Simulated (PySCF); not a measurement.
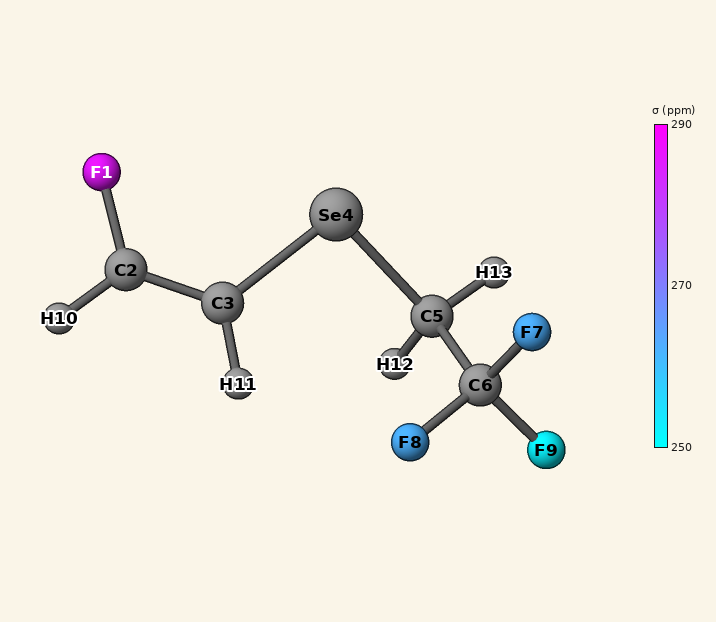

Atoms are coloured by their isotropic NMR shieldings (F only, the others grey). The computed structure is the end point of a PBE0-D3(BJ)/def2-SVP optimisation. No frequency run is at hand to confirm it as a minimum. Properties computed with GIAO PBE0/pcSseg-1 NMR shielding, non-relativistic, IEF-PCM tetrahydrofuran (PySCF 2.14.0).

List the isotropic NMR shieldings of the F atoms.

```tsv
atom	σ (ppm)
F1	286.1
F7	262.3
F8	262.2
F9	251.8
```

Time and hardware: the PBE0/pcSseg-1 NMR shielding run behind this (13 atoms in its input) took 40 s of wall time on one thread of Arm Neoverse V1, with a peak memory of 1 GiB. The host was shared with other jobs.
